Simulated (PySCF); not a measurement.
# GeHBrCl₂: polarizability calculation

System: GeHBrCl₂, SMILES [Cl][GeH]([Cl])[Br].
Method: HF/6-31G*, RHF (PySCF 2.14.0).

The geometry comes from this level: PBE0-D4/def2-TZVP.

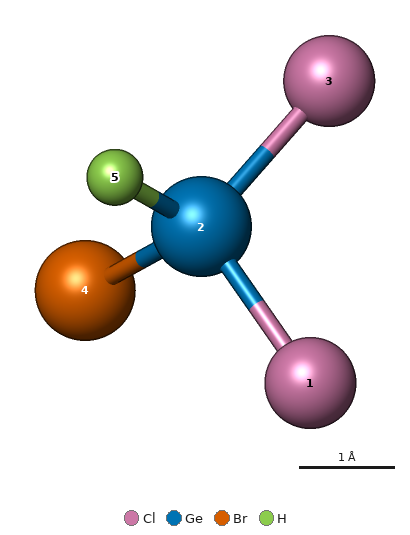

Fig. 1: The structure as given in the input (ball-and-stick view, seen at a tilt; atoms are numbered from 1 in the order of the input). Sticks mark near contacts.

## Input file (input.py)
```python
import numpy
from pyscf import gto, scf
from pyscf.prop.polarizability import rhf

mol = gto.Mole()
mol.atom = 'geometry.xyz'
mol.verbose = 3
mol.charge = 0
mol.spin = 0
mol.basis = '6-31g*'
mol.max_memory = 1860
mol.build()

mf = scf.RHF(mol)
mf.conv_tol = 1e-10
mf.kernel()
if not mf.converged:
    mf = mf.newton().run(mf.mo_coeff, mf.mo_occ)

energy = mf.e_tot
print('E = %.10f Eh' % energy)
pol = rhf.Polarizability(mf)
alpha = pol.polarizability()
print('isotropic polarizability %.4f bohr^3' % (numpy.trace(alpha) / 3))
alpha_w = pol.polarizability_with_freq(freq=0.0774)
beta = pol.hyper_polarizability()
```

## File geometry.xyz
```
5

Cl    -1.148300    -0.088000     1.733300
Ge     0.106100     0.095500     0.023300
Cl     1.281500    -1.672500    -0.130800
Br    -1.201800     0.276800    -1.835600
H      1.012300     1.314600     0.168400
```

Launch command:
```bash
OMP_NUM_THREADS=1 python input.py
```

## Log
```
converged SCF energy = -5566.85286887771
E = -5566.8528688777 Eh
isotropic polarizability 55.5364 bohr^3
```

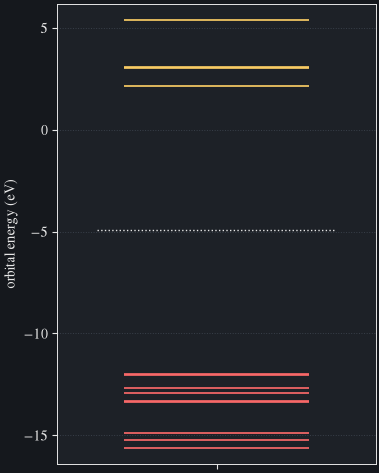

Fig. 2: Orbital energies near the frontier; the dotted line parts filled from empty levels, and levels within 0.02 eV of each other stand side by side. Highest filled −12.00 eV, lowest empty 2.15 eV, 14.15 eV apart.

## Key numbers

- outcome: converged
- total energy: −5566.852869 hartree
- basis functions: 102
- HOMO: −12.00 eV
- LUMO: 2.15 eV
- dipole moment: 1.80 D
- hardware: 1 thread of Intel Xeon @ 2.50GHz (Skylake/Cascade Lake), 189 GiB of memory available, shared host
- wall time: 4.7 min
- peak memory: 0.22 GiB
